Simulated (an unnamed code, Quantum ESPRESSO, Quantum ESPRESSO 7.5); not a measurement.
## Re(0001), 4 layers, one monolayer of S on fcc sites: capacitance across a vacuum gap

How does the Fermi level of Re(0001), 4 layers, one monolayer of S on fcc sites move as charge is added against a counter-electrode?

Program: Quantum ESPRESSO 7.5. Level of theory: plane-wave DFT, PBE, GBRV ultrasoft pseudopotentials (geometry by the unnamed code with PAW datasets; geometry under PBE). Results are calculated unless marked as measured.

## Step 1: The starting structure

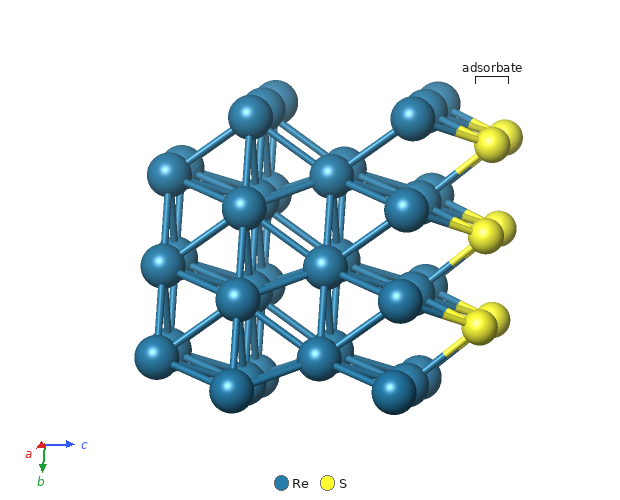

Start, viewed from the side, with the c axis across the page; rhenium blue, sulfur yellow. 2×3×1 cells are drawn. Some periodic images of atoms are drawn too.

The cell holds 5 atoms: 4 Re and 1 S. Cell: a = 2.760 Å, b = 2.760 Å, c = 24.686 Å, α = 90.0°, β = 90.0°, γ = 60.0°. It derives from Re. Vacuum lies along c.

## Step 2: Relaxation with the unnamed code

A relaxation in the unnamed code fixes the structure of this slab for the runs on it.

The input, input.yaml:

```yaml
crystal:
  lattice:
    - [2.76, 0.0, 0.0]
    - [1.38, 2.3902301144, 0.0]
    - [0.0, 0.0, 24.6861]
  atoms:
    - { symbol: Re, position: [0.6666666667, 0.6666666667, 0.3159672852] }
    - { symbol: Re, position: [0.0, 0.0, 0.4062488607] }
    - { symbol: Re, position: [0.6666666667, 0.6666666667, 0.4965304362] }
    - { symbol: Re, position: [0.0, 0.0, 0.5868120116] }
    - { symbol: S, position: [0.3333333333, 0.3333333333, 0.6679749643] }
kpoints:
  mp_grid: { grid: [12, 12, 1] }
hamiltonian:
  xc: pbe
scf:
  occupations: { method: fermi_dirac, width: 0.1 }
  convergence: { dr2_threshold: 1.0e-08 }
efield:
  axis: 3
  dipole_correction: true
  ramp_position: 0.97
  ramp_width: 0.04
relax:
  f_tol: 0.01
  constraints: [{ sites: [0, 1] }]
output:
  write_potential: true
  write_density: true
  volumetric_format: npy
```

Run with:

```sh
> dft run input.yaml --threads 4 --pin off --max-ram 8192MiB --backend cpu --events-out ev --progress --plain --runs-dir out
```

Numbers of over 12 decimals in the logs are rounded to 6 here.

Output:

```text
Engine: dft, aarch64-unknown-linux-gnu
Pseudopotentials: kind: paw
Pseudopotential: Re, paw, valence charge 15, recommended cutoff 420 eV (normal), Re.paw
Pseudopotential: S, paw, valence charge 6, recommended cutoff 420 eV (normal), S.paw
Functional definition: PBE
  parameter kappa = 0.804
  parameter beta = 0.066725
  exchange = pbe_x(kappa = kappa, mu = beta*pi^2/3)
  correlation = pbe_c(beta = beta)
Crystal: 5 atoms, lattice volume = 162.855 Å³
Basis set: ecut = 420 eV, 3161 PW (Γ), exchange–correlation on 40×40×360 points (8 copies of the dense FFT grid, shifted against one another)
Bands: 40, of which v1, the nominal top of the filled ones, is band 33 counted from 1 (32 counted from 0)
Symmetry: 6 space group operations
Space group: P3m1 (ITA 156), of the structure as read, at distance tolerance 5.5e-5 Å
k-points: 19 of 144 (time reversal used)
Non-local potential: Re, projectors of the file, l = 0: 3, l = 1: 2, l = 2: 2, l = 3: 1
Non-local potential: S, projectors of the file, l = 0: 2, l = 1: 2, l = 2: 2
PAW form: soft (Blöchl's): semilocal exchange-correlation on the pseudo side does not see the compensation charge
PAW one-centre angular grid: Re, 590 points (default); XC on 64 Gauss nodes
PAW one-centre angular grid: S, 110 points (default); XC on 64 Gauss nodes
Initial density: superposition of atomic densities (neutral atoms: chi_scale 0, normalization atom), corrected by the library's trained network
Initial wavefunctions: pseudopotential atomic-orbital guess
Functional: x = pbe(κ = 0.804, μ = 0.219515), c = pbe(β = 0.066725)
SCF iter   1: F=—  HF=-44372.944694 eV  |F-HF|=—  |Δ(HF+E_count)|=         —  Δρ=1.10e-2  dr2=5.04e0  ethr=1.77e-3  p=0.036 e·Å  D=4.00e-2 V/Å  ΔV_dip=-0.99 eV  dr2_dipole=2.73e0  V_vac-E_F(+/−)=4.20/5.19 eV  ⟨swp⟩=8.7  Hψ=3916  notcnv=0
efield: sawtooth ramp at fractional position 0.9700 (set: `efield.ramp_position`, or a place that a band, a saddle search or an elastic batch's reference lends), width 0.0400; the density the first Hamiltonian is built on has a dipole p = 0.036 e·Å; the dipole correction subtracts the counter field D = 4.00e-2 V/Å, which shifts the + side's vacuum level by -0.99 eV against the − side's; the planar-averaged density in the ramp window peaks in size at 2.2e-5 e/Å³
preconditioner: auto → LDOS  [metal: Δε(μ)=0.167 eV  Ē_g=5.962 eV  σ=0.100 eV  W_gap=0.39  n_scr=18 (ndim 8)  ℏωp=17.0 eV  f_vac=0.503  D(μ)=3.96/eV (n_scr^D=16)  β→1.0]
SCF iter   2: F=—  HF=-44372.844311 eV  |F-HF|=—  |Δ(HF+E_count)|=   1.00e-1  Δρ=3.77e-3  dr2=7.35e-2  ethr=1.77e-3  p=0.018 e·Å  D=2.04e-2 V/Å  ΔV_dip=-0.50 eV  dr2_dipole=5.88e-3  V_vac-E_F(+/−)=4.48/4.99 eV  ⟨swp⟩=2.1  Hψ=1113  notcnv=0
SCF iter   3: F=—  HF=-44372.839580 eV  |F-HF|=—  |Δ(HF+E_count)|=   4.73e-3  Δρ=1.98e-3  dr2=2.46e-2  ethr=1.11e-4  p=0.018 e·Å  D=1.97e-2 V/Å  ΔV_dip=-0.49 eV  dr2_dipole=1.71e-3  V_vac-E_F(+/−)=4.59/5.07 eV  ⟨swp⟩=2.2  Hψ=1375  notcnv=0
SCF iter   4: F=—  HF=-44372.835020 eV  |F-HF|=—  |Δ(HF+E_count)|=   4.56e-3  Δρ=2.58e-4  dr2=3.24e-4  ethr=3.73e-5  p=0.019 e·Å  D=2.12e-2 V/Å  ΔV_dip=-0.52 eV  dr2_dipole=8.33e-5  V_vac-E_F(+/−)=4.53/5.05 eV  ⟨swp⟩=2.4  Hψ=1172  notcnv=0
SCF iter   5: F=—  HF=-44372.834996 eV  |F-HF|=—  |Δ(HF+E_count)|=   2.31e-5  Δρ=6.98e-5  dr2=8.31e-6  ethr=4.91e-7  p=0.019 e·Å  D=2.10e-2 V/Å  ΔV_dip=-0.52 eV  dr2_dipole=4.64e-7  V_vac-E_F(+/−)=4.53/5.05 eV  ⟨swp⟩=2.8  Hψ=1433  notcnv=0
SCF iter   6: F=—  HF=-44372.835008 eV  |F-HF|=—  |Δ(HF+E_count)|=   1.15e-5  Δρ=2.43e-5  dr2=2.38e-6  ethr=1.26e-8  p=0.019 e·Å  D=2.11e-2 V/Å  ΔV_dip=-0.52 eV  dr2_dipole=1.58e-11  V_vac-E_F(+/−)=4.53/5.05 eV  ⟨swp⟩=3.3  Hψ=1616  notcnv=0
SCF iter   7: F=—  HF=-44372.835008 eV  |F-HF|=—  |Δ(HF+E_count)|=   4.41e-7  Δρ=1.10e-5  dr2=5.72e-7  ethr=3.61e-9  p=0.019 e·Å  D=2.12e-2 V/Å  ΔV_dip=-0.52 eV  dr2_dipole=1.48e-8  V_vac-E_F(+/−)=4.53/5.05 eV  ⟨swp⟩=2.5  Hψ=1263  notcnv=0
SCF iter   8: F=—  HF=-44372.835008 eV  |F-HF|=—  |Δ(HF+E_count)|=   4.04e-8  Δρ=3.00e-6  dr2=2.39e-8  ethr=8.67e-10  p=0.019 e·Å  D=2.12e-2 V/Å  ΔV_dip=-0.52 eV  dr2_dipole=4.66e-10  V_vac-E_F(+/−)=4.53/5.05 eV  ⟨swp⟩=2.7  Hψ=1374  notcnv=0
SCF iter   9: F=-44372.835008 eV  HF=-44372.835008 eV  |F-HF|=1.05e-8  |Δ(HF+E_count)|=   3.70e-8  Δρ=1.04e-6  dr2=1.36e-9  ethr=1.52e-11  p=0.019 e·Å  D=2.12e-2 V/Å  ΔV_dip=-0.52 eV  dr2_dipole=7.51e-11  V_vac-E_F(+/−)=4.53/5.05 eV  ⟨swp⟩=10.6  Hψ=5755  notcnv=0
SCF 1 converged in 9 iterations: F = -44372.835008 eV  dr2 = 1.36e-9
  greatest PAW one-centre occupation: 1.000 electrons in one spin orbital (limit 2), on the Re atom at site 2 (counted from 0), in its partial waves of l = 0
relax step   1: F+E_penalty+E_count = -44372.83500845 eV  Δ(F+E_penalty+E_count) = +0.000e0 eV  max|allowed force component| = 1.918e0 eV/Å  Δτ_max = 0.0000 Å  (9 SCF iters, accepted)
Initial density: handed on by an earlier stage of this run
Initial wavefunctions: those handed on with the density
iter 1 solved again at ethr=1.58e-3 eV; its pass at ethr=3.10e-3 eV (dr2=1.04e0 eV) is discarded
SCF iter   1: F=—  HF=-44373.155780 eV  |F-HF|=—  |Δ(HF+E_count)|=         —  Δρ=1.08e-2  dr2=1.04e0  ethr=1.58e-3  p=0.019 e·Å  D=2.12e-2 V/Å  ΔV_dip=-0.52 eV  dr2_dipole=3.29e-4  V_vac-E_F(+/−)=4.48/5.01 eV  ⟨swp⟩=1.3  Hψ=3169  notcnv=0
efield: sawtooth ramp at fractional position 0.9700 (set: `efield.ramp_position`, or a place that a band, a saddle search or an elastic batch's reference lends), width 0.0400; the density the first Hamiltonian is built on has a dipole p = 0.019 e·Å; the dipole correction subtracts the counter field D = 2.12e-2 V/Å, which shifts the + side's vacuum level by -0.52 eV against the − side's; the planar-averaged density in the ramp window peaks in size at 3.2e-7 e/Å³
preconditioner: auto → LDOS  [metal: Δε(μ)=0.016 eV  Ē_g=6.086 eV  σ=0.100 eV  W_gap=0.04  n_scr=18 (ndim 8)  ℏωp=17.0 eV  f_vac=0.507  D(μ)=4.32/eV (n_scr^D=16)  β→1.0]
SCF iter   2: F=—  HF=-44373.114289 eV  |F-HF|=—  |Δ(HF+E_count)|=   4.15e-2  Δρ=4.89e-3  dr2=1.01e-1  ethr=1.58e-3  p=0.031 e·Å  D=3.43e-2 V/Å  ΔV_dip=-0.85 eV  dr2_dipole=1.89e-2  V_vac-E_F(+/−)=4.23/5.08 eV  ⟨swp⟩=2.2  Hψ=1192  notcnv=0
SCF iter   3: F=—  HF=-44373.098453 eV  |F-HF|=—  |Δ(HF+E_count)|=   1.58e-2  Δρ=2.04e-3  dr2=3.19e-2  ethr=1.53e-4  p=0.023 e·Å  D=2.57e-2 V/Å  ΔV_dip=-0.63 eV  dr2_dipole=2.11e-3  V_vac-E_F(+/−)=4.46/5.10 eV  ⟨swp⟩=2.5  Hψ=1432  notcnv=0
[...]
SCF iter   5: F=—  HF=-44373.146383 eV  |F-HF|=—  |Δ(HF+E_count)|=   1.11e-4  Δρ=8.79e-5  dr2=5.59e-5  ethr=2.44e-6  p=0.026 e·Å  D=2.91e-2 V/Å  ΔV_dip=-0.72 eV  dr2_dipole=3.50e-6  V_vac-E_F(+/−)=4.35/5.07 eV  ⟨swp⟩=2.1  Hψ=1173  notcnv=0
SCF iter   6: F=—  HF=-44373.146390 eV  |F-HF|=—  |Δ(HF+E_count)|=   7.31e-6  Δρ=3.34e-5  dr2=2.17e-6  ethr=8.46e-8  p=0.026 e·Å  D=2.91e-2 V/Å  ΔV_dip=-0.72 eV  dr2_dipole=1.18e-8  V_vac-E_F(+/−)=4.35/5.07 eV  ⟨swp⟩=2.3  Hψ=1291  notcnv=0
SCF iter   7: F=—  HF=-44373.146399 eV  |F-HF|=—  |Δ(HF+E_count)|=   9.16e-6  Δρ=8.98e-6  dr2=2.77e-7  ethr=3.28e-9  p=0.026 e·Å  D=2.91e-2 V/Å  ΔV_dip=-0.72 eV  dr2_dipole=8.44e-10  V_vac-E_F(+/−)=4.35/5.06 eV  ⟨swp⟩=3.0  Hψ=1400  notcnv=0
SCF iter   8: F=—  HF=-44373.146399 eV  |F-HF|=—  |Δ(HF+E_count)|=   1.55e-7  Δρ=1.94e-6  dr2=1.65e-8  ethr=4.20e-10  p=0.026 e·Å  D=2.90e-2 V/Å  ΔV_dip=-0.72 eV  dr2_dipole=3.34e-9  V_vac-E_F(+/−)=4.35/5.06 eV  ⟨swp⟩=2.3  Hψ=1133  notcnv=0
SCF iter   9: F=-44373.146399 eV  HF=-44373.146399 eV  |F-HF|=2.79e-9  |Δ(HF+E_count)|=   1.57e-8  Δρ=5.34e-7  dr2=1.36e-9  ethr=1.52e-11  p=0.026 e·Å  D=2.90e-2 V/Å  ΔV_dip=-0.72 eV  dr2_dipole=3.10e-11  V_vac-E_F(+/−)=4.35/5.06 eV  ⟨swp⟩=10.2  Hψ=5662  notcnv=0
SCF 3 converged in 9 iterations: F = -44373.146399 eV  dr2 = 1.36e-9
relax step   3: F+E_penalty+E_count = -44373.14639918 eV  Δ(F+E_penalty+E_count) = -5.271e-2 eV  max|allowed force component| = 2.438e-1 eV/Å  Δτ_max = 0.1323 Å  (9 SCF iters, accepted)
[...]
relax step   4: F+E_penalty+E_count = -44373.14964171 eV  Δ(F+E_penalty+E_count) = -3.243e-3 eV  max|allowed force component| = 1.159e-1 eV/Å  Δτ_max = 0.0522 Å  (8 SCF iters, accepted)
SCF iter   1: F=—  HF=-44373.151654 eV  |F-HF|=—  |Δ(HF+E_count)|=         —  Δρ=1.13e-3  dr2=6.49e-3  ethr=8.87e-5  p=0.026 e·Å  D=2.92e-2 V/Å  ΔV_dip=-0.72 eV  dr2_dipole=1.94e-5  V_vac-E_F(+/−)=4.34/5.06 eV  ⟨swp⟩=2.2  Hψ=1517  notcnv=0
efield: sawtooth ramp at fractional position 0.9700 (set: `efield.ramp_position`, or a place that a band, a saddle search or an elastic batch's reference lends), width 0.0400; the density the first Hamiltonian is built on has a dipole p = 0.026 e·Å; the dipole correction subtracts the counter field D = 2.92e-2 V/Å, which shifts the + side's vacuum level by -0.72 eV against the − side's; the planar-averaged density in the ramp window peaks in size at 7.8e-7 e/Å³
preconditioner: auto → LDOS  [metal: Δε(μ)=0.073 eV  Ē_g=6.165 eV  σ=0.100 eV  W_gap=0.18  n_scr=18 (ndim 8)  ℏωp=17.0 eV  f_vac=0.511  D(μ)=4.66/eV (n_scr^D=16)  β→1.0]
SCF iter   2: F=—  HF=-44373.151022 eV  |F-HF|=—  |Δ(HF+E_count)|=   6.32e-4  Δρ=4.40e-4  dr2=1.22e-3  ethr=9.84e-6  p=0.026 e·Å  D=2.87e-2 V/Å  ΔV_dip=-0.71 eV  dr2_dipole=2.12e-5  V_vac-E_F(+/−)=4.35/5.06 eV  ⟨swp⟩=2.0  Hψ=1234  notcnv=0
SCF iter   3: F=—  HF=-44373.150963 eV  |F-HF|=—  |Δ(HF+E_count)|=   5.89e-5  Δρ=2.61e-4  dr2=3.86e-4  ethr=1.85e-6  p=0.026 e·Å  D=2.94e-2 V/Å  ΔV_dip=-0.72 eV  dr2_dipole=1.78e-6  V_vac-E_F(+/−)=4.34/5.06 eV  ⟨swp⟩=2.8  Hψ=1502  notcnv=0
SCF iter   4: F=—  HF=-44373.150883 eV  |F-HF|=—  |Δ(HF+E_count)|=   7.91e-5  Δρ=9.92e-5  dr2=4.46e-5  ethr=5.85e-7  p=0.026 e·Å  D=2.91e-2 V/Å  ΔV_dip=-0.72 eV  dr2_dipole=3.25e-8  V_vac-E_F(+/−)=4.34/5.06 eV  ⟨swp⟩=2.1  Hψ=1094  notcnv=0
SCF iter   5: F=—  HF=-44373.150928 eV  |F-HF|=—  |Δ(HF+E_count)|=   4.44e-5  Δρ=2.15e-5  dr2=2.38e-6  ethr=6.75e-8  p=0.026 e·Å  D=2.91e-2 V/Å  ΔV_dip=-0.72 eV  dr2_dipole=3.64e-12  V_vac-E_F(+/−)=4.34/5.06 eV  ⟨swp⟩=2.1  Hψ=1253  notcnv=0
SCF iter   6: F=—  HF=-44373.150925 eV  |F-HF|=—  |Δ(HF+E_count)|=   2.73e-6  Δρ=4.77e-6  dr2=1.02e-7  ethr=3.60e-9  p=0.026 e·Å  D=2.90e-2 V/Å  ΔV_dip=-0.72 eV  dr2_dipole=3.95e-9  V_vac-E_F(+/−)=4.34/5.06 eV  ⟨swp⟩=2.3  Hψ=1348  notcnv=0
SCF iter   7: F=-44373.150925 eV  HF=-44373.150925 eV  |F-HF|=4.00e-10  |Δ(HF+E_count)|=   1.27e-8  Δρ=1.28e-6  dr2=6.10e-9  ethr=1.52e-11  p=0.026 e·Å  D=2.90e-2 V/Å  ΔV_dip=-0.72 eV  dr2_dipole=1.33e-16  V_vac-E_F(+/−)=4.34/5.06 eV  ⟨swp⟩=9.5  Hψ=6365  notcnv=0
SCF 5 converged in 7 iterations: F = -44373.150925 eV  dr2 = 6.10e-9
relax step   5: F+E_penalty+E_count = -44373.15092513 eV  Δ(F+E_penalty+E_count) = -1.283e-3 eV  max|allowed force component| = 3.028e-3 eV/Å  Δτ_max = 0.0172 Å  (7 SCF iters, accepted)
NSCF: frozen V_eff on 19 k-points
the band table was solved once a step of the walk had ended and its energy, with any forces and stress, was formed, with the checks that follow a solve (3377 applications of the Hamiltonian). They found nothing against the state; the energy, forces and stress were not computed again (output.eigenvalues in the input reference)
WARN: The output density's exchange-correlation potential varies sharply where the density is thin. Do not read a vacuum level from v_tot or v_xc, or from such a field of the output density. On a cell that repeats whose density bears no net charge and no dipole along the vacuum's axis use v_es (v_loc + v_h of the components); under efield.dipole_correction with no amplitude use v_es + v_field, which holds any externa [...]
SCF converged after 7 iterations
Free energy (F): -44373.150925 eV
Harris-Foulkes:  -44373.150925 eV  (|F-HF|=4.00e-10)
Internal energy: -44373.002601 eV  (E = F + TS)
E sigma→0 (E₀):  -44373.076763 eV
Entropy (-TS):   -0.148325 eV (-29.665 meV/atom)
Fermi energy:    7.186529 eV
Dipole field:    D = 0.029036 V/Å  (p = 0.026133 e·Å, saw-weighted, corrected)
Work function:   Φ+ = 4.3439 eV   Φ− = 5.0606 eV
Levels:          The Fermi level and band energies are counted from a zero that moves with the ramp; work functions are not
--- Per-component energies (eV) ---
  E_band       = -1311.472200
  E_kinetic    = 2272.818862
  E_local      = -91475.359908  (includes V_loc(G=0)·N_el)
  E_nonlocal   = 224.138028
  E_hartree    = 44774.228865
  E_xc         = -1712.798773
  E_vxc        = -1303.548900  (∫ρ·V_xc dr)
  E_paw        = -35236.490182  (= ΣΔE_a)
  E_vpaw       = -578.849518  (= ΣTr[D̂ρ^β])
  E_aug_tail   = -0.000303  (compensation charges beyond the density's cutoff)
  E_efield     = 0.000379  (sawtooth field / dipole correction)
  E_vefield    = 0.880236  (∫n·V_field dr)
  E_ewald      = 36780.460431
  E_smearing   = -0.148325  (= −TS)
  E_closure    = 0.000000  (closes the sum)
  Σ components = -44373.150925   (vs F -44373.150925, Δ=0.00e0)
--- Forces (eV/Å), atoms counted from 1 ---
  atom   1  Re     0.00000000     0.00000000     0.63851154
  atom   2  Re    -0.00000000    -0.00000000    -0.63277727
  atom   3  Re    -0.00000000     0.00000000    -0.00302830
  atom   4  Re     0.00000000    -0.00000000    -0.00106375
  atom   5  S     -0.00000000     0.00000000    -0.00163240
  max |Σ_I F_I| component: 9.83e-6 eV/Å
--- Band table (eV; the first three rows and the last of 19) ---
  k-point 0: bands = [... 29 lower, 5.6570, 5.6570, 6.1658, 6.1658, 7.2351, 7.2351, 7.2992, 8.1163, ... 3 higher]
  k-point 1: bands = [... 29 lower, 5.6361, 5.8605, 6.1287, 6.3599, 6.7415, 7.0571, 7.0993, 8.0362, ... 3 higher]
  k-point 2: bands = [... 29 lower, 5.9387, 6.1518, 6.1857, 6.3867, 6.6284, 6.7518, 7.2595, 7.8751, ... 3 higher]
  k-point 18: bands = [... 29 lower, 5.5822, 5.5928, 6.6748, 6.7870, 7.2452, 8.9506, 9.2452, 9.4475, ... 3 higher]
--- Relaxed structure (5 steps of the walk, 5 accepted, 0 SCFs on fresh bases) ---
  F+E_penalty+E_count = -44373.15092513 eV   max|allowed force component| = 3.028e-3 eV/Å
  atoms:
    - { symbol: Re, position: [0.666667, 0.666667, 0.3159672852] }
    - { symbol: Re, position: [-1.850371707762447e-17, -1.8503717077624468e-17, 0.4062488607] }
    - { symbol: Re, position: [0.666667, 0.666667, 0.496775] }
    - { symbol: Re, position: [-1.9273376656201113e-17, -1.6964397920471185e-17, 0.590839] }
    - { symbol: S, position: [0.333333, 0.333333, 0.660930] }
```

Wall time 17 s (4 threads of Arm Neoverse V1, shared host); peak memory 0.49 GiB.

Step by step:

```csv
step,energy less that of the first step (eV),largest force component (eV/Å)
1,0.0000,1.9181
2,-0.2587,0.8312
3,-0.3114,0.2438
4,-0.3146,0.1159
5,-0.3159,0.0030
```

Forces are held to the 6 operations that the run works with; a distortion that breaks them can't arise in this run.

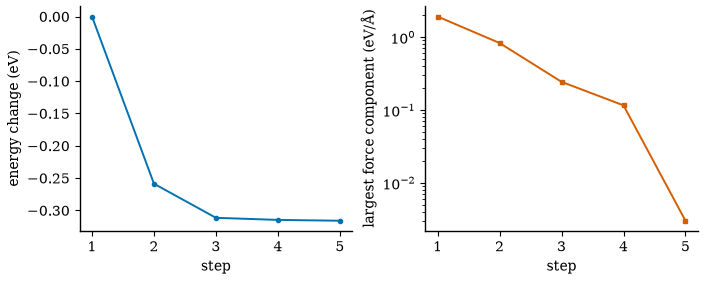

Energy and largest force along the relaxation.

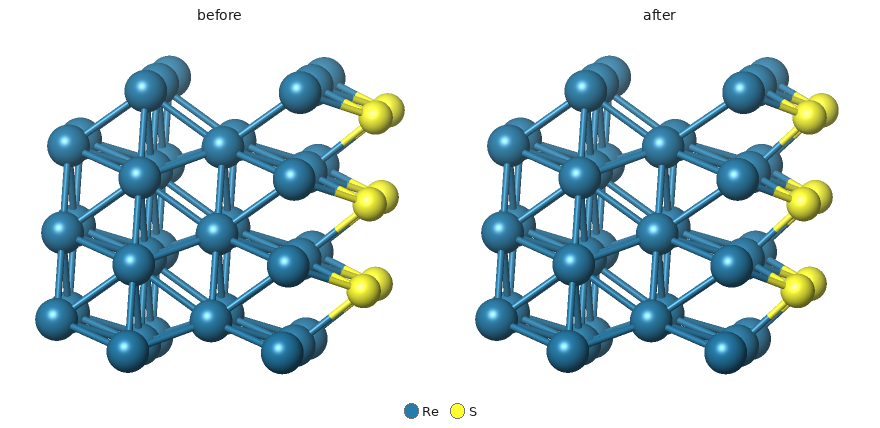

Before and after, at one scale.

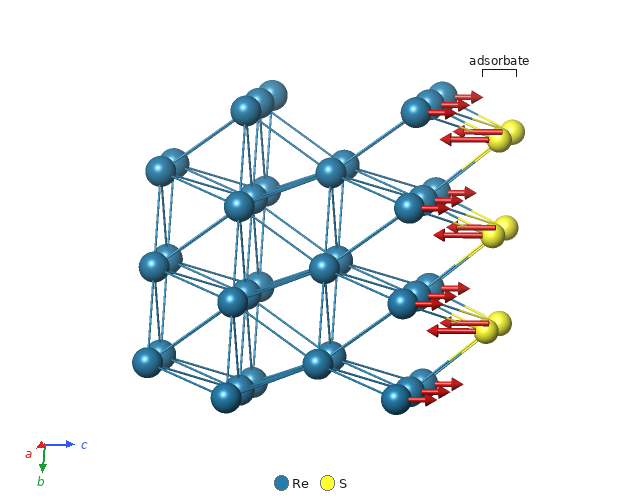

Displacements in the relaxation, exaggerated; the longest in the cell stands for 0.17 Å. 2×3×1 cells are drawn. Some periodic images of atoms are drawn too.

The atoms that moved most (Å):

```
atom     dx     dy      dz  length
  S5  0.000  0.000  -0.174   0.174
 Re4  0.000  0.000   0.099   0.099
 Re3  0.000  0.000   0.006   0.006
```

Final coordinates:

```xyz
5
Lattice="2.7600 0.0000 0.0000 1.3800 2.3902 0.0000 0.0000 0.0000 24.6861" Properties=species:S:1:pos:R:3
Re    2.7600    1.5935    7.8000
Re    0.0000    0.0000   10.0287
Re    2.7600    1.5935   12.2634
Re    0.0000    0.0000   14.5855
S     1.3800    0.7967   16.3158
```

The relaxation lowers the energy by 63 meV an atom. Held were the atoms numbered 1 and 2; the forces quoted are those on the free ones.

Numbers from this step:

```
free energy                     : -44373.1509 eV
energy at zero smearing         : -44373.0768 eV
smearing term TS                : 0.1483 eV
Fermi energy                    : 7.187 eV
symmetry operations             : 6
work function of the upper face : 4.344 eV
work function of the lower face : 5.061 eV
dipole along the normal         : 0.02613 e·Å
```

(Part 1 of 6 ends here.)

[Logs are printed without paths, hosts, clocks, repeated set-up lines and the standing remarks that a program may print on its own settings, such as how far it seeks lower states.]

[Hosts, paths, dates, database ids (printed as entryN), source tags and the programs' standing remarks are cut or masked in the printed files.]

[Maps of the electrostatic potential energy from the unnamed code leave out the sawtooth potential of an applied field or a dipole correction, so their vacuum need not be flat; planar profiles and work functions include it.]
